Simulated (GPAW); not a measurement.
# C K-edge XANES of ZnNi3C (Pm-3m)

Aim: the near-edge shape at the C K edge of ZnNi3C (Pm-3m), and what the core hole does to it.

Main program and level: GPAW 26.7.0; X-ray absorption from dipole matrix elements to empty bands, plane-wave PAW LDA.

**1. The structure**

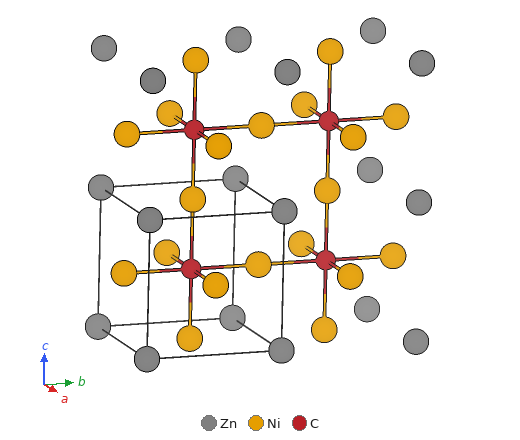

Start, viewed slightly off an axis; zinc grey, nickel orange, carbon red. 1×2×2 cells are drawn. Some periodic images of atoms are drawn too.

Coordinates:

```cif
data_structure
_symmetry_space_group_name_H-M 'Pm-3m'
_symmetry_Int_Tables_number 221
_cell_length_a 3.7663
_cell_length_b 3.7663
_cell_length_c 3.7663
_cell_angle_alpha 90.000
_cell_angle_beta 90.000
_cell_angle_gamma 90.000
_cell_volume 53.42
loop_
_atom_site_label
_atom_site_type_symbol
_atom_site_symmetry_multiplicity
_atom_site_Wyckoff_symbol
_atom_site_fract_x
_atom_site_fract_y
_atom_site_fract_z
_atom_site_occupancy
Zn1 Zn 1 a 0.00000 0.00000 0.00000 1
Ni1 Ni 3 c 0.50000 0.00000 0.50000 1
C1 C 1 b 0.50000 0.50000 0.50000 1
```

**2. Ground state of the crystal**

A plain self-consistent run shows whether there is a gap and which moments survive; both decide the set-up of the core-hole run.

File scf.py:

```python
import numpy as np
from ase import Atoms
from ase.parallel import parprint, paropen
from gpaw import GPAW, PW, FermiDirac, Mixer, MixerDif, setup_paths
from gpaw.test import gen
setup_paths.insert(0, '.')
gen('C', name='nch1s', xcname='LDA', corehole=(1, 0, 0), write_xml=True)
from gpaw.mpi import world
world.barrier()

atoms = Atoms('ZnNi3C',
    cell=[[3.766253, 0, 0],
     [0, 3.766253, 0],
     [0, 0, 3.766253]],
    scaled_positions=[[0, 0, 0],
     [0.5, 0, 0.5],
     [0.5, 0.5, 0],
     [0, 0.5, 0.5],
     [0.5, 0.5, 0.5]],
    magmoms=[0.0, 2.0, 2.0, 2.0, 0.0],
    pbc=True)
atoms.calc = calc = GPAW(legacy_gpaw=True, mode=PW(430, force_complex_dtype=True), xc='LDA', setups={4: 'nch1s'},
    kpts={'size': (7, 7, 7), 'gamma': True}, occupations=FermiDirac(0.05),
    charge=0, mixer=MixerDif(0.05, 8, 50), maxiter=150,
    convergence={'density': 0.0001, 'eigenstates': 1e-6}, txt='scf.txt')
energy = atoms.get_potential_energy() + calc.get_reference_energy()
ef = calc.get_fermi_level()
out = dict(energy=energy, fermi=ef, forces=atoms.get_forces().tolist(), magmoms=atoms.get_magnetic_moments().tolist())
parprint(f'all-electron energy {energy:.4f} eV, Fermi level {ef:.4f} eV')
ev = np.array([[calc.get_eigenvalues(k, s) for k in range(len(calc.get_ibz_k_points()))] for s in range(calc.get_number_of_spins())])
out['homo'], out['lumo'], out['counts'] = ev[ev < ef].max(), ev[ev > ef].min(), sorted(set((ev < ef).sum((0, 2)).tolist()))
out['filled'] = (ev[:, 0] < ef).sum(1).tolist()
import json
with paropen('out.json', 'w') as f:
    json.dump(out, f)
```

Launch:

```
OMP_NUM_THREADS=1 mpirun -n 4 gpaw python scf.py
```

Numbers of over 12 decimals in the logs are rounded to 6 here.

The log of the run:

```text
Input parameters:
  convergence: {density: 0.0001,
                eigenstates: 1e-06}
  kpts: {gamma: True,
         size: (7, 7, 7)}
  maxiter: 150
  mixer: {backend: pulay,
          beta: 0.05,
          method: difference,
          nmaxold: 8,
          weight: 50}
  mode: {ecut: 430.0,
         force_complex_dtype: True,
         name: pw}
  occupations: {fixmagmom: False,
                name: fermi-dirac,
                width: 0.05}
  setups: {4: nch1s}

Initialize ...

[... PAW data sets ...]

Reference energy: -173708.491860  # eV

Spin-polarized calculation.
Initial magnetic moment: 6.000000

[... convergence settings ...]
Symmetries present (total): 48
  [... symmetry matrices ...]

343 k-points: 7 x 7 x 7 Monkhorst-Pack grid
20 k-points in the irreducible part of the Brillouin zone
       k-points in crystal coordinates                weights
   0:     0.00000000    0.00000000    0.00000000          1/343
   1:     0.14285714    0.00000000    0.00000000          6/343
   2:     0.14285714    0.14285714    0.00000000         12/343
   3:     0.14285714    0.14285714    0.14285714          8/343
   4:     0.28571429    0.00000000    0.00000000          6/343
   5:     0.28571429    0.14285714    0.00000000         24/343
   6:     0.28571429    0.14285714    0.14285714         24/343
   7:     0.28571429    0.28571429    0.00000000         12/343
   8:     0.28571429    0.28571429    0.14285714         24/343
   9:     0.28571429    0.28571429    0.28571429          8/343
          ...
  19:     0.42857143    0.42857143    0.42857143          8/343

Wave functions: Plane wave expansion
  Cutoff energy: 430.000 eV
  Number of coefficients (min, max): 1045, 1092
  Pulay-stress correction: 0.000000 eV/Ang^3 (de/decut=0.000000)
  Using FFTW library
  Wavefunction extrapolation:
    Improved wavefunction reuse through dual PAW basis

Occupation numbers: Fermi-Dirac:
  width: 0.0500  # eV

Eigensolver
   Davidson(niter=2)

Densities:
  Coarse grid: 20*20*20 grid
  Fine grid: 40*40*40 grid
  Total Charge: 0.000000

Density mixing:
  Method: difference
  Backend: pulay
  Linear mixing parameter: 0.05
  old densities: 8
  Width of damping distribution: 1.1
  Damping of long wavelength oscillations: 50

[... Hamiltonian set-up ...]
Number of atoms: 5
Number of atomic orbitals: 49
Number of bands in calculation: 46
Number of valence electrons: 64
Bands to converge: occupied

... initialized

Initializing position-dependent things.

Density initialized from atomic densities
Creating initial wave functions:
  46 bands from LCAO basis set

Positions:
   0 Zn     0.000000    0.000000    0.000000    ( 0.0000,  0.0000,  0.0000)
   1 Ni     1.883126    0.000000    1.883126    ( 0.0000,  0.0000,  2.0000)
   2 Ni     1.883126    1.883126    0.000000    ( 0.0000,  0.0000,  2.0000)
   3 Ni     0.000000    1.883126    1.883126    ( 0.0000,  0.0000,  2.0000)
   4 C      1.883126    1.883126    1.883126    ( 0.0000,  0.0000,  0.0000)

Unit cell:
           periodic     x           y           z      points  spacing
  1. axis:    yes    3.766253    0.000000    0.000000    20     0.1883
  2. axis:    yes    0.000000    3.766253    0.000000    20     0.1883
  3. axis:    yes    0.000000    0.000000    3.766253    20     0.1883

  Lengths:   3.766253   3.766253   3.766253
  Angles:   90.000000  90.000000  90.000000

Effective grid spacing dv^(1/3) = 0.1883

iter:   1   -38.227168                   +6.0039
iter:   2   -38.675523   -0.56  -1.37    +3.1677
iter:   3   -37.564387   -0.97  -1.45    +1.2249
iter:   4   -37.683060   -1.95  -1.86    +0.9812
iter:   5   -37.704257   -3.04  -1.91    +0.6758
iter:   6   -37.682121c  -2.47  -1.90    +0.4585
iter:   7   -37.623333   -2.47  -2.10    +0.8272
iter:   8   -37.568411   -2.79  -2.40    -0.8152
iter:   9   -37.592518   -3.46  -2.95    +0.1880
iter:  10   -37.585114c  -3.76  -2.83    +0.0758
iter:  11   -37.586614c  -4.98  -3.38    +0.0393
iter:  12   -37.584812c  -4.56  -3.23    +0.0161
iter:  13   -37.584604c  -4.94  -3.54    -0.0059
iter:  14   -37.584279c  -5.17  -3.97    -0.0044
iter:  15   -37.584263c  -5.56  -4.23c   -0.0029
iter:  16   -37.584241c  -7.37c -4.63c   -0.0024

Converged after 16 iterations.

Dipole moment: (-0.000000, -0.000000, -0.000000) |e|*Ang

Total magnetic moment: (0.000000, 0.000000, -0.002362)
Local magnetic moments:
   0 Zn ( 0.000000,  0.000000,  0.000049)
   1 Ni ( 0.000000,  0.000000, -0.000804)
   2 Ni ( 0.000000,  0.000000, -0.000804)
   3 Ni ( 0.000000,  0.000000, -0.000804)
   4 C  ( 0.000000,  0.000000, -0.000077)

Energy contributions relative to reference atoms: (reference = -173708.491860)

Kinetic:        +23.490318
Potential:      -15.755494
External:        +0.000000
XC:             -45.392905
Entropy (-ST):   -0.031993
Local:           +0.089837
SIC:             +0.000000
--------------------------
Free energy:    -37.600238
Extrapolated:   -37.584241

Spin contamination: 0.000182 electrons
Showing only first 2 kpts
                      Up                     Down
 Kpt  Band  Eigenvalues  Occupancy  Eigenvalues  Occupancy
  0    30      7.16584    1.00000      7.16479    1.00000
  0    31      7.16584    1.00000      7.16479    1.00000
  0    32      7.49323    0.99985      7.49241    0.99985
  0    33     10.73538    0.00000     10.73484    0.00000

  1    30      7.30756    1.00000      7.30658    1.00000
  1    31      7.30756    1.00000      7.30658    1.00000
  1    32      7.41786    0.99997      7.41705    0.99997
  1    33     10.75362    0.00000     10.75316    0.00000

Fermi level: 7.93380

No gap
No difference between direct/indirect transitions

Forces in eV/Ang:
  0 Zn    0.00000    0.00000    0.00000
  1 Ni    0.00000    0.00000    0.00000
  2 Ni    0.00000    0.00000    0.00000
  3 Ni    0.00000    0.00000    0.00000
  4 C     0.00000    0.00000    0.00000
Scalar-relativistic atomic LDA calculation for C (Carbon, Z=6)
Core hole in 1s state (1s occupation: 2.0)
300 radial gridpoints.
|------------------------------------------------|
|------------------------------------------------|
[... the atom generator's iteration count ...]

Energy contributions:
-------------------------
Kinetic:      +37.233774
XC:            -4.729621
Potential:    -69.944456
-------------------------
Total:        -37.440303

state      eigenvalue         ekin         rmax
-----------------------------------------------
1s^2.0 :    -9.951671    15.733548        0.175
2s^2.0 :    -0.501207     1.649369        1.216
2p^2.0 :    -0.198967     1.233970        1.191
-----------------------------------------------
(units: Bohr and Hartree)

Generating PAW setup
Kinetic energy of the core from tauc = 31.481335
Cutoffs:
rc(s)=1.200
rc(p)=1.200
rc(d)=1.200
rc(vbar)=1.080
rc(comp)=1.200
rc(nct)=1.200

Kinetic energy of the core states: 31.467096
Charge: 0.0
Core electrons: 2.0
Valence electrons: 4.0
Pseudo-core charge: 0.032813
Shape function alpha=6.944
Pseudo-electron charge 4.032078
state    eigenvalue         norm
--------------------------------
2s(2) :    -0.501207     1.045313
*s    :     0.498793
2p(2) :    -0.198967     0.954320
*p    :     0.801033
*d    :     0.000000
--------------------------------

Diagonalizing with gridspacing h=0.050

state   all-electron     PAW
-------------------------------
2s:      -0.501207    -0.501829
2p:      -0.198967    -0.199729
*d:                    0.045938
*f:                    0.074849
-------------------------------
all-electron energy -173746.0761 eV, Fermi level 7.9338 eV
```

It took 14 s on 4 MPI ranks of Intel Xeon Platinum 8488C (Sapphire Rapids), shared host; peak memory 0.27 GiB.

The mesh shows no gap, so the system is treated as a metal and the core electron is put at the Fermi level (neutral cell).

**3. Spectrum without a core hole, C atom 5**

This cheap baseline ignores the attraction of the hole: it shows the absorber's empty states as they are in the ground state. The data set with a hole of occupation 0 only carries the core orbital.

The absorber has 6 Ni at 1.88 Å (octahedral, site symmetry m-3m).

File xas.py:

```python
import numpy as np
from ase import Atoms
from ase.parallel import parprint, paropen
from gpaw import GPAW, PW, FermiDirac, Mixer, MixerDif, setup_paths
from gpaw.test import gen
setup_paths.insert(0, '.')
gen('C', name='nch1s', xcname='LDA', corehole=(1, 0, 0), write_xml=True)
from gpaw.mpi import world
world.barrier()

atoms = Atoms('ZnNi3C',
    cell=[[3.766253, 0, 0],
     [0, 3.766253, 0],
     [0, 0, 3.766253]],
    scaled_positions=[[0, 0, 0],
     [0.5, 0, 0.5],
     [0.5, 0.5, 0],
     [0, 0.5, 0.5],
     [0.5, 0.5, 0.5]],
    magmoms=[0.0, 2.0, 2.0, 2.0, 0.0],
    pbc=True)
atoms.calc = calc = GPAW(legacy_gpaw=True, mode=PW(430, force_complex_dtype=True), xc='LDA', setups={4: 'nch1s'},
    kpts={'size': (9, 9, 9), 'gamma': True}, occupations=FermiDirac(0.1),
    charge=0, mixer=MixerDif(0.05, 8, 50), maxiter=150,
    convergence={'density': 0.0001, 'eigenstates': 1e-6}, txt='scf.txt')
energy = atoms.get_potential_energy() + calc.get_reference_energy()
ef = calc.get_fermi_level()
out = dict(energy=energy, fermi=ef, forces=atoms.get_forces().tolist(), magmoms=atoms.get_magnetic_moments().tolist())
parprint(f'all-electron energy {energy:.4f} eV, Fermi level {ef:.4f} eV')
ev = np.array([[calc.get_eigenvalues(k, s) for k in range(len(calc.get_ibz_k_points()))] for s in range(calc.get_number_of_spins())])
out['homo'], out['lumo'], out['counts'] = ev[ev < ef].max(), ev[ev > ef].min(), sorted(set((ev < ef).sum((0, 2)).tolist()))
out['filled'] = (ev[:, 0] < ef).sum(1).tolist()

from ase.units import Ha
from gpaw.xas import dipole_matrix_elements
nb = int(calc.get_number_of_electrons() / 2) + 50
top = nb
nscf = calc.fixed_density(kpts={'size': (8, 8, 8), 'gamma': True},
    convergence={'eigenstates': 1.0}, txt='nscf.txt')
nscf.diagonalize_full_hamiltonian(nbands=nb)
cell = atoms.cell.array
ops = [cell.T @ U.T @ np.linalg.inv(cell.T) for U in nscf.wfs.kd.symmetry.op_scc]
E = np.arange(-25, 34, 0.1)
fwhm = np.interp(E, [4, 25], [0.9, 3.5])
Y, X, zero, highest = 0, 0, 1e9, 1e9
for spin in range(nscf.get_number_of_spins()):
    wfs = nscf.wfs
    mine = wfs.bd.get_slice()  # this rank's bands
    A = dipole_matrix_elements(wfs.setups[4])
    eps = np.zeros((wfs.kd.nibzkpts, nb))
    d = np.zeros((3, A.shape[1], wfs.kd.nibzkpts, nb), complex)
    for kpt in wfs.kpt_u:
        if kpt.s == spin and 4 in kpt.P_ani:
            eps[kpt.k, mine] = kpt.eps_n * Ha
            d[:, :, kpt.k, mine] = (kpt.weight * wfs.nspins / 2) ** 0.5 * np.inner(A, kpt.P_ani[4])
    world.sum(eps)
    world.sum(d)
    T = np.einsum('amkn,bmkn->abkn', d, d.conj()).real
    T = sum(np.einsum('ai,ijkn,bj->abkn', R, T, R) for R in ops) / len(ops)
    empty = eps > ef
    zero, highest = min(zero, eps[empty].min()), min(highest, eps[:, top - 1].min())
    lines = [(eps, T, empty)] if spin == 0 else lines + [(eps, T, empty)]
for eps, T, empty in lines:
    f = np.einsum('aakn->akn', T).reshape(3, -1)
    x = eps.ravel() - zero
    w = np.interp(x, E, fwhm) / 2.35482
    g = np.exp(-0.5 * ((E[:, None] - x) / w) ** 2) / (w * (2 * np.pi) ** 0.5)
    Y = Y + (f * empty.ravel()) @ g.T
    X = X + (f * ~empty.ravel()) @ g.T
out.update(E=E.round(2).tolist(), xas=Y.tolist(), xes=X.tolist(), zero=zero, valid=highest - zero, nk=len(eps), nb=nb)
for i in range(0, len(E), 10):
    parprint(f'{E[i]:7.2f}', *(f'{v:10.3e}' for v in Y[:, i]))
import json
with paropen('out.json', 'w') as f:
    json.dump(out, f)
```

Launch:

```
OMP_NUM_THREADS=1 mpirun -n 4 gpaw python xas.py
```

The log of the run:

```text
Input parameters:
  convergence: {density: 0.0001,
                eigenstates: 1e-06}
  kpts: {gamma: True,
         size: (9, 9, 9)}
  maxiter: 150
  mixer: {backend: pulay,
          beta: 0.05,
          method: difference,
          nmaxold: 8,
          weight: 50}
  mode: {ecut: 430.0,
         force_complex_dtype: True,
         name: pw}
  occupations: {fixmagmom: False,
                name: fermi-dirac,
[...]
2s:      -0.501207    -0.501829
2p:      -0.198967    -0.199729
*d:                    0.045938
*f:                    0.074849
-------------------------------
all-electron energy -173746.0784 eV, Fermi level 7.9546 eV
 -25.00 2.406e-251 2.406e-251 2.406e-251
 -24.00 1.330e-241 1.330e-241 1.330e-241
 -23.00 4.692e-232 4.692e-232 4.692e-232
 -22.00 1.057e-222 1.057e-222 1.057e-222
[...]
32.00  3.544e-04  3.544e-04  3.544e-04
  33.00  3.215e-04  3.215e-04  3.215e-04
[key lines of the parts left out:]
Converged after 17 iterations.
Dipole moment: (-0.000000, -0.000000, -0.000000) |e|*Ang
Free energy:    -37.649289
Fermi level: 7.95457
```

Run time: 63 s. Hardware: 4 MPI ranks; peak memory 0.44 GiB.

The C K spectrum, C atom 5, no core hole (energy from the lowest empty level; intensity scaled to a mean of 1 over the first 20 eV):

```csv
E (eV),intensity
-2.0,0.00
-0.5,0.11
1.0,1.31
2.5,1.02
4.0,1.89
5.5,0.81
7.0,0.74
8.5,1.32
10.0,1.05
11.5,0.41
13.0,0.46
14.5,0.60
16.0,1.14
17.5,1.59
19.0,0.95
20.5,0.63
22.0,0.64
23.5,0.63
25.0,0.61
26.5,0.55
28.0,0.49
29.5,0.56
31.0,0.62
```

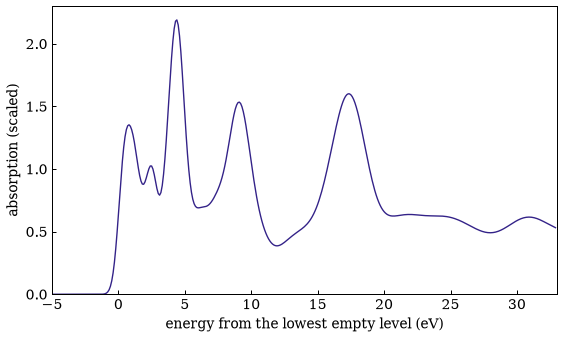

The C K edge, C atom 5, no core hole: main maxima at 4.4, 9.1 and 17.3 eV.

Main maxima below 24 eV (height): 0.8 eV (1.35), 2.4 eV (1.02), 4.4 eV (2.19), 9.1 eV (1.53) and 17.3 eV (1.60). A K edge sees empty p states; the first features are C p mixed into the empty d states of the Ni neighbours, and the broad ones above probably into the cations' higher empty bands.

The same matrix elements for filled bands give the C K emission of C atom 5 (ground-state approximation; energy from the lowest empty level, largest value 1):

| E (eV) | emission |
| --- | --- |
| -24.0 | 0.00 |
| -22.5 | 0.00 |
| -21.0 | 0.00 |
| -19.5 | 0.00 |
| -18.0 | 0.00 |
| -16.5 | 0.00 |
| -15.0 | 0.00 |
| -13.5 | 0.00 |
| -12.0 | 0.01 |
| -10.5 | 0.00 |
| -9.0 | 0.00 |
| -7.5 | 0.49 |
| -6.0 | 0.66 |
| -4.5 | 0.80 |
| -3.0 | 0.16 |
| -1.5 | 0.08 |
| 0.0 | 0.22 |
| 1.5 | 0.00 |
| 3.0 | 0.00 |

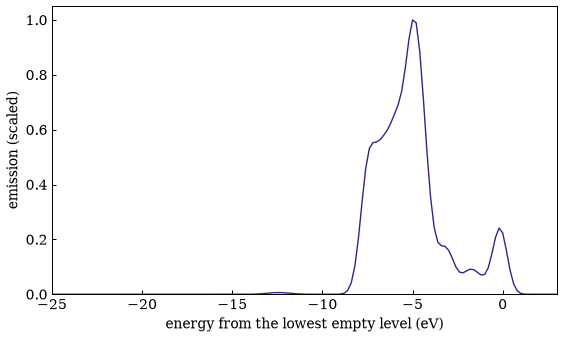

X-ray emission from the filled bands.

Emission maxima: -5.0 eV (1.00) and -0.2 eV (0.24).

**4. Reference energy of the supercell**

The photon energy needs a difference of total energies, so the cell and mesh of the coming hole run are first run without a hole.

scf.py, as its differences from that of step 2:

```diff
@@ -10,15 +10,20 @@
 
-atoms = Atoms('ZnNi3C',
-    cell=[[3.766253, 0, 0],
-     [0, 3.766253, 0],
-     [0, 0, 3.766253]],
+atoms = Atoms('Zn2Ni6C2',
+    cell=[[3.766253, 0, 3.766253],
+     [0, 3.766253, 3.766253],
+     [0, -3.766253, 3.766253]],
     scaled_positions=[[0, 0, 0],
+     [0, 0.5, 0.5],
+     [0.5, 0, 0],
+     [0.5, 0.5, 0.5],
      [0.5, 0, 0.5],
      [0.5, 0.5, 0],
-     [0, 0.5, 0.5],
-     [0.5, 0.5, 0.5]],
-    magmoms=[0.0, 2.0, 2.0, 2.0, 0.0],
+     [0, 0.5, 0],
+     [0, 0, 0.5],
+     [0.5, 0.25, 0.75],
+     [0.5, 0.75, 0.25]],
+    magmoms=[0.0, 0.0, 2.0, 2.0, 2.0, 2.0, 2.0, 2.0, 0.0, 0.0],
     pbc=True)
-atoms.calc = calc = GPAW(legacy_gpaw=True, mode=PW(430, force_complex_dtype=True), xc='LDA', setups={4: 'nch1s'},
-    kpts={'size': (7, 7, 7), 'gamma': True}, occupations=FermiDirac(0.05),
+atoms.calc = calc = GPAW(legacy_gpaw=True, mode=PW(430, force_complex_dtype=True), xc='LDA', setups={8: 'nch1s'},
+    kpts={'size': (7, 7, 7), 'gamma': True}, occupations=FermiDirac(0.1),
     charge=0, mixer=MixerDif(0.05, 8, 50), maxiter=150,
```

Launch:

```
OMP_NUM_THREADS=1 mpirun -n 4 gpaw python scf.py
```

The log of the run:

```text
Input parameters:
  convergence: {density: 0.0001,
                eigenstates: 1e-06}
  kpts: {gamma: True,
         size: (7, 7, 7)}
  maxiter: 150
  mixer: {backend: pulay,
          beta: 0.05,
          method: difference,
          nmaxold: 8,
          weight: 50}
  mode: {ecut: 430.0,
         force_complex_dtype: True,
         name: pw}
  occupations: {fixmagmom: False,
                name: fermi-dirac,
[...]
2s(2) :    -0.501207     1.045313
*s    :     0.498793
2p(2) :    -0.198967     0.954320
*p    :     0.801033
*d    :     0.000000
--------------------------------

Diagonalizing with gridspacing h=0.050

state   all-electron     PAW
-------------------------------
2s:      -0.501207    -0.501829
2p:      -0.198967    -0.199729
*d:                    0.045938
*f:                    0.074849
-------------------------------
all-electron energy -347492.1628 eV, Fermi level 7.9603 eV
[key lines of the parts left out:]
Converged after 14 iterations.
Dipole moment: (-0.000000, -0.000000, 0.000000) |e|*Ang
Free energy:    -75.300962
Fermi level: 7.96032
```

The job ended after 63 s (4 MPI ranks; peak memory 0.45 GiB).

Reference energy: -347492.163 eV with the cores included.

(Part 1 of 3 ends here.)

[Banner, clock and machine lines of the logs are left out without a mark of their own.]

[Logs are printed without paths, hosts, clocks, repeated set-up lines and the standing remarks that a program may print on its own settings, such as how far it seeks lower states.]

[Hosts, paths, dates, database ids (printed as entryN), source tags and the programs' standing remarks are cut or masked in the printed files.]

[Lists of maxima count a maximum above −3 eV only where it reaches 4 % of the highest in the window and stands out from its surroundings by 2 % of it (1.5 % where it reaches 55 %); shoulders and weaker maxima are passed over, and of the rest the first, up to two pre-edge ones and the few strongest are named.]
